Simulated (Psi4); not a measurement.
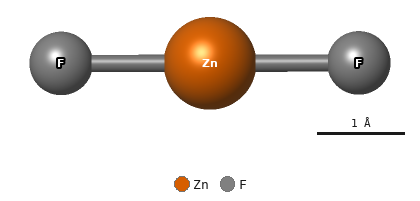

Figure 1. The structure as given in the input (ball-and-stick view, seen on its broad side). Sticks mark near contacts. Bond lengths as drawn: F–Zn 1.72 Å.

Geometry relaxation of ZnF2 (charge +1) (part 1 of 4)

- system: ZnF2, charge +1, multiplicity 2
- method: r2SCAN/def2-SVP, UKS (Psi4 1.11)

The geometry was optimised with r2SCAN/def2-SVP.

What the program printed:
```
Psi4 1.11 release

gradient() will perform analytic gradient computation.

   => Loading Basis Set <=

    Name: DEF2-SVP
    Role: ORBITAL
    Keyword: BASIS

         ---------------------------------------------------------
                                   SCF
                              UKS Reference
                        1 Threads,   1525 MiB Core
         ---------------------------------------------------------

  ==> Geometry <==

    Molecular point group: c1
    Full point group: Cs

    Geometry (in Angstrom), charge = 1, multiplicity = 2:

       Center              X                  Y                   Z               Mass
    ------------   -----------------  -----------------  -----------------  -----------------
         ZN           0.000866098723    -0.000011556639    -0.000000000000    63.929142010000
         F            0.024651967775     1.724068290299    -0.000000000000    18.998403162730
         F           -0.027566367886    -1.724029402504     0.000000000000    18.998403162730

  Running in c1 symmetry.

  Rotational constants: A = 131023.51580  B =      0.14923  C =      0.14923 [cm^-1]
  Rotational constants: A = 3927986185.65059  B =   4473.74659  C =   4473.74149 [MHz]
  Nuclear repulsion =  178.157302400361203

  Charge       = 1
  Multiplicity = 2
  Electrons    = 47
  Nalpha       = 24
  Nbeta        = 23

  ==> Algorithm <==

  SCF Algorithm Type is DF.
  DIIS enabled.
  MOM disabled.
  Fractional occupation disabled.
  Guess Type is SAD.
  Energy threshold   = 1.00e-08
  Density threshold  = 1.00e-08
  Integral threshold = 1.00e-12

  ==> Primary Basis <==

  Basis Set: DEF2-SVP
    Blend: DEF2-SVP
    Number of shells: 23
    Number of basis functions: 59
    Number of Cartesian functions: 66
    Spherical Harmonics?: true
    Max angular momentum: 3

  ==> DFT Potential <==

   => LibXC <=

    Version 7.1.2

   => Composite Functional: R2SCAN <=

    r2SCAN Meta-GGA XC Functional  (0.1021/acs.jpclett.0c02405)

    Deriv               =              1
    GGA                 =           TRUE
    Meta                =           TRUE

    Exchange Hybrid     =          FALSE
    MP2 Hybrid          =          FALSE

   => Exchange Functionals <=

    1.0000   XC_MGGA_X_R2SCAN

   => Correlation Functionals <=

    1.0000   XC_MGGA_C_R2SCAN

   => LibXC Density Thresholds  <==

    XC_MGGA_C_R2SCAN:  1.00E-15
    XC_MGGA_X_R2SCAN:  1.00E-11

   => Molecular Quadrature <=

    Radial Scheme          =       TREUTLER
    Pruning Scheme         =           NONE
    Nuclear Scheme         =       TREUTLER

    Blocking Scheme        =         OCTREE
    BS radius alpha        =              1
    Pruning alpha          =              1
    Radial Points          =             75
    Spherical Points       =            302
    Total Points           =          65682
    Total Blocks           =            576
    Max Points             =            254
    Max Functions          =             58
    Weights Tolerance      =       1.00E-15

   => Loading Basis Set <=

    Name: (DEF2-SVP AUX)
    Role: JKFIT
    Keyword: DF_BASIS_SCF

  ==> Integral Setup <==

  DFHelper Memory: AOs need 0.013 GiB; user supplied 0.914 GiB.
  SCF_SUBTYPE=INCORE selected. In-core MEM_DF algorithm will be used.
  Using in-core AOs.

  ==> MemDFJK: Density-Fitted J/K Matrices <==

    J tasked:                   Yes
    K tasked:                    No
    wK tasked:                   No
    Memory [MiB]:               936
    Algorithm:                 Core
    Schwarz Cutoff:           1E-12
    Mask sparsity (%):       2.1833
    Fitting Condition:        1E-10

   => Auxiliary Basis Set <=

  Basis Set: (DEF2-SVP AUX)
    Blend: DEF2-UNIVERSAL-JKFIT
    Number of shells: 108
    Number of basis functions: 418
    Number of Cartesian functions: 563
    Spherical Harmonics?: true
    Max angular momentum: 6

  Cached 100.0% of DFT collocation blocks in 0.204 [GiB].

  Minimum eigenvalue in the overlap matrix is 5.1152584784E-02.
  Reciprocal condition number of the overlap matrix is 1.8285808425E-02.
    Using symmetric orthogonalization.

  ==> Pre-Iterations <==

  SCF Guess: Superposition of Atomic Densities via on-the-fly atomic UHF (no occupation information).

   -------------------------
    Irrep   Nso     Nmo
   -------------------------
     A         59      59
   -------------------------
    Total      59      59
   -------------------------

  ==> Iterations <==

                           Total Energy        Delta E     RMS |[F,P]|

   @DF-UKS iter SAD: -1975.52617589809711   -1.97553e+03   0.00000e+00
   @DF-UKS iter   1: -1976.32967501095118   -8.03499e-01   3.86598e-02 DIIS/ADIIS
   @DF-UKS iter   2: -1944.22254619502769    3.21071e+01   5.38779e-02 DIIS/ADIIS
   @DF-UKS iter   3: -1977.79254934436381   -3.35700e+01   1.89086e-02 DIIS/ADIIS
   @DF-UKS iter   4: -1978.13051802843324   -3.37969e-01   4.74248e-03 DIIS/ADIIS
   @DF-UKS iter   5: -1977.97340583392156    1.57112e-01   1.11595e-02 DIIS/ADIIS
   @DF-UKS iter   6: -1978.04543303190462   -7.20272e-02   8.86683e-03 DIIS/ADIIS
   @DF-UKS iter   7: -1978.14995097376550   -1.04518e-01   2.67787e-03 DIIS/ADIIS
   @DF-UKS iter   8: -1978.15656093577672   -6.60996e-03   2.42787e-04 DIIS/ADIIS
   @DF-UKS iter   9: -1978.15660230751246   -4.13717e-05   1.20911e-04 DIIS/ADIIS
   @DF-UKS iter  10: -1978.15661137763755   -9.07013e-06   9.60299e-05 DIIS
   @DF-UKS iter  11: -1978.15660277187112    8.60577e-06   1.18815e-04 DIIS/ADIIS
   @DF-UKS iter  12: -1978.15661091420725   -8.14234e-06   9.62268e-05 DIIS
   @DF-UKS iter  13: -1978.15662635250555   -1.54383e-05   1.65323e-05 DIIS
   @DF-UKS iter  14: -1978.15662680363289   -4.51127e-07   2.75709e-06 DIIS
   @DF-UKS iter  15: -1978.15662681518552   -1.15526e-08   8.47321e-07 DIIS
   @DF-UKS iter  16: -1978.15662681637764   -1.19212e-09   1.43740e-07 DIIS
   @DF-UKS iter  17: -1978.15662681641243   -3.47882e-11   6.50175e-08 DIIS
   @DF-UKS iter  18: -1978.15662681642402   -1.15961e-11   1.73037e-08 DIIS
   @DF-UKS iter  19: -1978.15662681642834   -4.32010e-12   1.73328e-08 DIIS
   @DF-UKS iter  20: -1978.15662681638537    4.29736e-11   1.76077e-08 DIIS
   @DF-UKS iter  21: -1978.15662681566710    7.18273e-10   4.33833e-08 DIIS
   @DF-UKS iter  22: -1978.15662681459958    1.06752e-09   1.99503e-08 DIIS
   @DF-UKS iter  23: -1978.15662681436902    2.30557e-10   2.75184e-08 DIIS
   @DF-UKS iter  24: -1978.15662681248159    1.88743e-09   1.31730e-07 DIIS
   @DF-UKS iter  25: -1978.15662681246158    2.00089e-11   1.51103e-07 DIIS
   @DF-UKS iter  26: -1978.15662681239837    6.32099e-11   1.18525e-07 DIIS
   @DF-UKS iter  27: -1978.15662681240360   -5.22959e-12   7.02824e-08 DIIS
   @DF-UKS iter  28: -1978.15662681240997   -6.36646e-12   2.26598e-08 DIIS
   @DF-UKS iter  29: -1978.15662681241065   -6.82121e-13   1.21393e-09 DIIS
  Energy and wave function converged.

  ==> Post-Iterations <==

   Electrons on quadrature grid:
      Nalpha   =   23.9999612647 ; deviation = -3.874e-05
      Nbeta    =   22.9999714541 ; deviation = -2.855e-05
      Ntotal   =   46.9999327188 ; deviation = -6.728e-05

   @Spin Contamination Metric:   5.702182115E-03
   @S^2 Expected:                7.500000000E-01
   @S^2 Observed:                7.557021821E-01
   @S   Expected:                5.000000000E-01
   @S   Observed:                5.000000000E-01

    Orbital Energies [Eh]
    ---------------------

    Alpha Occupied:

       1A   -347.096194     2A    -42.436825     3A    -37.402528
       4A    -37.397963     5A    -37.397792     6A    -24.820522
       7A    -24.820371     8A     -5.161165     9A     -3.540314
      10A     -3.536953    11A     -3.532196    12A     -1.422210
      13A     -1.412362    14A     -0.838079    15A     -0.825157
      16A     -0.812930    17A     -0.801319    18A     -0.801269
      19A     -0.719695    20A     -0.703824    21A     -0.693964
      22A     -0.678142    23A     -0.674623    24A     -0.651178

    Alpha Virtual:

      25A     -0.358389    26A     -0.230692    27A     -0.224722
      28A     -0.074435    29A     -0.000583    30A      0.703779
      31A      0.726447    32A      0.859591    33A      0.875143
      34A      0.897296    35A      0.926960    36A      0.951971
      37A      0.951983    38A      1.065536    39A      1.149605
      40A      1.164453    41A      1.466252    42A      1.507788
      43A      2.713839    44A      2.722667    45A      2.730889
      46A      2.733883    47A      2.734314    48A      2.753191
      49A      2.756325    50A      2.829516    51A      2.862337
      52A      3.410901    53A      6.125528    54A      6.125702
      55A      6.127737    56A      6.129166    57A      6.129404
      58A      6.134572    59A      6.195686

    Beta Occupied:

       1A   -347.096285     2A    -42.433759     3A    -37.399576
       4A    -37.397254     5A    -37.394720     6A    -24.802574
       7A    -24.802433     8A     -5.155982     9A     -3.533614
      10A     -3.530498    11A     -3.530186    12A     -1.382356
      13A     -1.371061    14A     -0.831770    15A     -0.809778
      16A     -0.806984    17A     -0.798841    18A     -0.798689
      19A     -0.688115    20A     -0.669390    21A     -0.659573
      22A     -0.635978    23A     -0.631545

    Beta Virtual:

      24A     -0.607524    25A     -0.355397    26A     -0.227922
      27A     -0.225892    28A     -0.072848    29A      0.002417
      30A      0.730422    31A      0.749520    32A      0.872975
      33A      0.896284    34A      0.933599    35A      0.950897
      36A      0.950914    37A      0.967123    38A      1.073724
      39A      1.167297    40A      1.178883    41A      1.489224
      42A      1.520508    43A      2.760416    44A      2.766954
      45A      2.773357    46A      2.779565    47A      2.782961
      48A      2.790255    49A      2.791237    50A      2.873135
      51A      2.879441    52A      3.435217    53A      6.130838
      54A      6.130902    55A      6.132157    56A      6.132210
      57A      6.136163    58A      6.136639    59A      6.199117

    Final Occupation by Irrep:
              A
    DOCC [    23 ]
    SOCC [     1 ]
    NA   [    24 ]
    NB   [    23 ]

  @DF-UKS Final Energy: -1978.15662681241065

   => Energetics <=

    Nuclear Repulsion Energy =            178.1573024003612034
    One-Electron Energy =               -3100.0185549587963578
    Two-Electron Energy =                1035.3539291704141760
    DFT Exchange-Correlation Energy =     -91.6493034243893590
    Empirical Dispersion Energy =           0.0000000000000000
    VV10 Nonlocal Energy =                  0.0000000000000000
    Total Energy =                      -1978.1566268124106500

  UHF NO Occupations:
  HONO-2 :   22  A 1.9996570
  HONO-1 :   23  A 1.9978956
  HONO-0 :   24  A 1.0000000
  LUNO+0 :   25  A 0.0021044
  LUNO+1 :   26  A 0.0003430
  LUNO+2 :   27  A 0.0001239
  LUNO+3 :   28  A 0.0000870

Computation Completed

Properties will be evaluated at   0.000000,   0.000000,   0.000000 [a0]

Properties computed using the SCF density matrix

 Multipole Moments:

 ------------------------------------------------------------------------------------
     Multipole            Electronic (a.u.)      Nuclear  (a.u.)        Total (a.u.)
 ------------------------------------------------------------------------------------

 L = 1.  Multiply by 2.5417464519 to convert [e a0] to [Debye]
 Dipole X            :          0.0039431           -0.0004661            0.0034770
 Dipole Y            :         -0.0000699            0.0000062           -0.0000637
 Dipole Z            :         -0.0000000            0.0000000           -0.0000000
 Magnitude           :                                                    0.0034776

 ------------------------------------------------------------------------------------

	total time  =         11 seconds =       0.18 minutes

         ------------------------------------------------------------
                                   SCF GRAD
         ------------------------------------------------------------

  ==> Geometry <==

    Molecular point group: c1
    Full point group: Cs

    Geometry (in Angstrom), charge = 1, multiplicity = 2:

       Center              X                  Y                   Z               Mass
    ------------   -----------------  -----------------  -----------------  -----------------
         ZN           0.000866098723    -0.000011556639    -0.000000000000    63.929142010000
         F            0.024651967775     1.724068290299    -0.000000000000    18.998403162730
         F           -0.027566367886    -1.724029402504     0.000000000000    18.998403162730

  Nuclear repulsion =  178.157302400361203

  ==> Basis Set <==

  Basis Set: DEF2-SVP
    Blend: DEF2-SVP
    Number of shells: 23
    Number of basis functions: 59
    Number of Cartesian functions: 66
    Spherical Harmonics?: true
    Max angular momentum: 3

  ==> DFJKGrad: Density-Fitted SCF Gradients <==

    Gradient:                    1
    J tasked:                  Yes
    K tasked:                   No
    wK tasked:                  No
    Integrals threads:           1
    Memory [MiB]:             1144
    Schwarz Cutoff:          1E-12
    Fitting Condition:       1E-10

   => Auxiliary Basis Set <=

  Basis Set: (DEF2-SVP AUX)
    Blend: DEF2-UNIVERSAL-JKFIT
    Number of shells: 108
    Number of basis functions: 418
    Number of Cartesian functions: 563
    Spherical Harmonics?: true
    Max angular momentum: 6

   => Molecular Quadrature <=

    Radial Scheme          =       TREUTLER
    Pruning Scheme         =           NONE
    Nuclear Scheme         =       TREUTLER

    Blocking Scheme        =         OCTREE
    BS radius alpha        =              1
    Pruning alpha          =              1
    Radial Points          =             75
    Spherical Points       =            302
    Total Points           =          65682
    Total Blocks           =            576
    Max Points             =            254
    Max Functions          =             58
    Weights Tolerance      =       1.00E-15

  -Total Gradient:
     Atom            X                  Y                   Z
    ------   -----------------  -----------------  -----------------
       1        0.000003609690     0.000003731546     0.000000000776
       2       -0.000336384293    -0.022387608255    -0.000000000409
       3        0.000341632084     0.022383767636    -0.000000000400

	total time  =          1 seconds =       0.02 minutes

    			-----------------------------------------

    			 OPTKING 3.0: for geometry optimizations

    			        with contributions from

    			-----------------------------------------

	                            ===> Fragment 1 <==

	 Z (Atomic Numbers)          Masses                          Geom
	      30.000000            63.929142          0.00163669 -0.00002184 -0.00000000
	       9.000000            18.998403          0.04658547  3.25801689 -0.00000000
	       9.000000            18.998403         -0.05209289 -3.25794340  0.00000000

	 - Coordinate -           - BOHR/RAD -       - ANG/DEG -
	 R(1,2)           =         3.258349           1.724244
	 R(1,3)           =         3.258365           1.724252
	 L(2,1,3)         =         3.138898         179.845583
	 l(2,1,3)         =         3.141593         180.000000

	        --- Internal Coordinate Step in ANG or DEG, aJ/ANG or AJ/DEG ---
	-------------------------------------------------------------------------------
	           Coordinate      Previous         Force          Change          New
	           ----------      --------        ------          ------        ------
	               R(1,2)       1.72424        0.18447        0.03545       1.75969
	               R(1,3)       1.72425        0.18443        0.03544       1.75970
	             L(2,1,3)     179.84558        0.00001        0.02248     179.86807
	             l(2,1,3)     180.00000       -0.00000       -0.00000     180.00000
	-------------------------------------------------------------------------------

	                                 ==> Convergence Check <==

	Measures of convergence in internal coordinates in au.

	Criteria marked as inactive (o), active & met (*), and active & unmet ( ).

	----------------------------------------------------------------------------------------------~
	   Step    Total Energy     Delta E     Max Force     RMS Force      Max Disp      RMS Disp   ~
	----------------------------------------------------------------------------------------------~
	  Convergence Criteria     1.00e-06 *    3.00e-04 *             o    1.20e-03 *             o~
	----------------------------------------------------------------------------------------------~
	     1   -1978.15662681   -1.98e+03      2.24e-02      1.58e-02 o    6.70e-02      4.74e-02 o  ~
	----------------------------------------------------------------------------------------------

Next Geometry in Ang
	Fragment 1 (Ang)

	   Zn   0.0006677660  -0.0000102270  -0.0000000030
	    F   0.0252878836   1.7595104966   0.0000000015
	    F  -0.0280039510  -1.7594729385   0.0000000015

    Structure for next step:
    Molecular point group: c1
    Full point group: Cs

    Geometry (in Angstrom), charge = 1, multiplicity = 2:

    ZN           0.000755194555    -0.000010813104    -0.000000000000
    F            0.025375312112     1.759509910443    -0.000000000000
    F           -0.027916522525    -1.759473524622    -0.000000000000

gradient() will perform analytic gradient computation.
```

Time and hardware: the Psi4 run behind this (3 atoms in its input) needed 31 s on one thread of Intel Xeon at 2.6 GHz (Ice Lake). Launch command: `psi4 -i input.in -o input.out -n 1`. The host was shared with other jobs.
